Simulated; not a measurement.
# CH$_{6}$AlNO: what the fields show

Input

```
crystal:
  periodic: [false, false, false]
  atoms:
    - { symbol: C, position_ang: [-1.3064, 0.2424, -0.596] }
    - { symbol: "N", position_ang: [-0.63, -0.8441, -0.0373] }
    - { symbol: Al, position_ang: [0.8263, -0.2187, 1.0015] }
    - { symbol: O, position_ang: [2.2306, 0.8317, 0.2387] }
    - { symbol: H, position_ang: [-2.198, -0.1011, -1.2364] }
    - { symbol: H, position_ang: [-1.7763, 0.9397, 0.1987] }
    - { symbol: H, position_ang: [-0.6675, 0.8987, -1.2602] }
    - { symbol: H, position_ang: [-0.1879, -1.3795, -0.8337] }
    - { symbol: H, position_ang: [0.9669, -0.5942, 2.602] }
    - { symbol: H, position_ang: [2.8254, 0.1739, -0.0742] }
basis:
  gaussian: { orbitals: def2-SVP }
hamiltonian:
  xc: pbe
  dispersion: d4
relax:
  f_tol: 0.02
  max_steps: 50
output:
  orbitals: {}
```

Command:

```sh
dft run input.yaml --threads 2 --pin off --max-ram 3072MiB --backend cpu --events-out ev --progress --plain --runs-dir out
```

The fields are those of the relaxed geometry.

Method: RKS PBE-D4/def2-SVP.

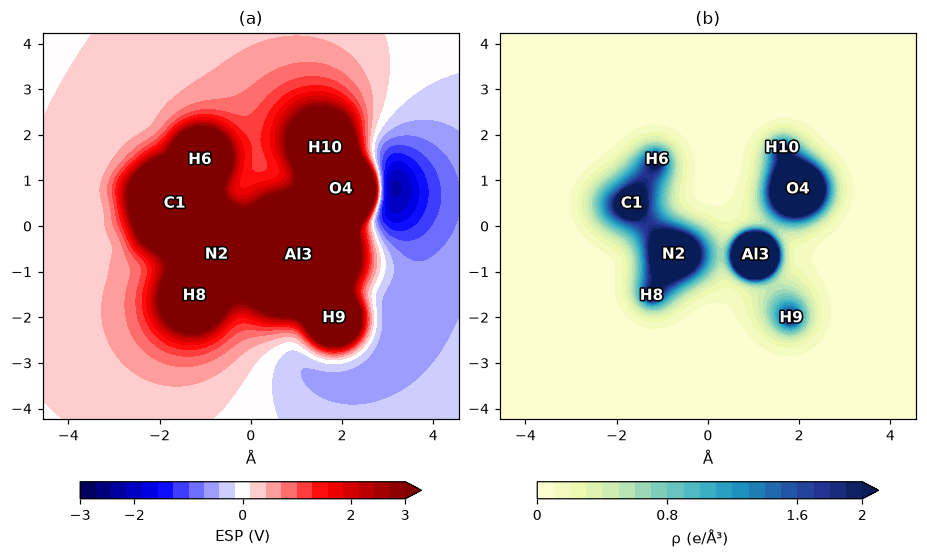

Figure 1. (a) molecular electrostatic potential; (b) total electron density on the plane of atoms C1, N2 and H8.

**Read the bonding off the picture.**

Atoms in the plane: C, N, Al, O and H. C–N (1.45 Å): ρ is about 1.9 e/Å³ halfway. Al–O (1.72 Å): ρ at the midpoint is about 0.8 e/Å³. Al–N (1.79 Å): ρ at the midpoint is about 0.8 e/Å³. O–H (0.97 Å): the density is about 3.5 e/Å³ at the midpoint. N–H (1.02 Å): ρ is about 2.7 e/Å³ halfway. In this plane, outside the dense part of the molecule, the potential is most negative (−2.2 V) near O4.

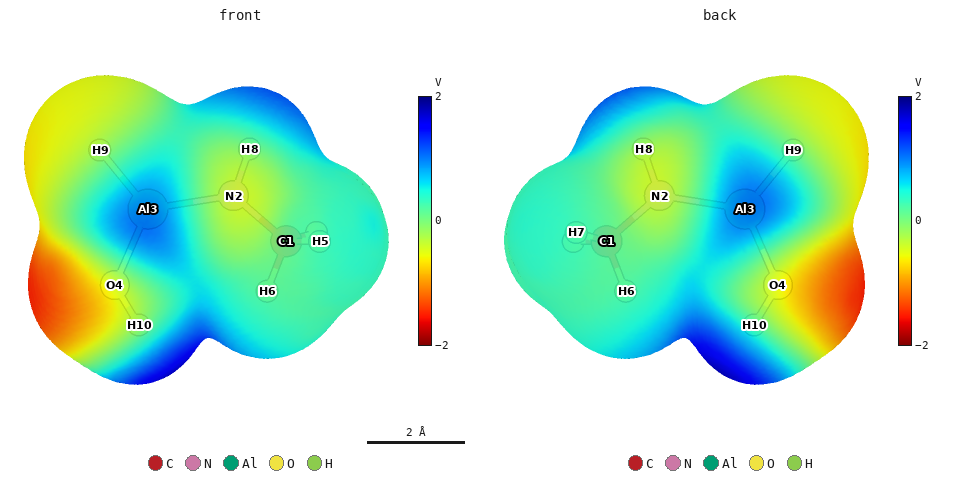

Figure 2. The molecular electrostatic potential painted on the density surface at 0.001 e/bohr³, seen from the front and from behind; the colour scale runs from red (negative) to blue (positive).

**Which sites attract a positive test charge, and which a negative one?**

A positive charge is drawn to the negative regions and a negative charge to the positive ones. The most negative region (about −1.5 V, or −35 kcal/mol for a unit charge) lies over O4, the most positive (about +1.7 V, or +39 kcal/mol for a unit charge) over H10. O4 is a likely acceptor of a hydrogen bond.

Cost: the PBE-D4/def2-SVP relaxation behind this (10 atoms in its input) took 28 s on 2 threads of AMD EPYC 7R13 (Zen 3), with a peak memory of 0.17 GiB. The host was shared with other jobs. The program was a development build.
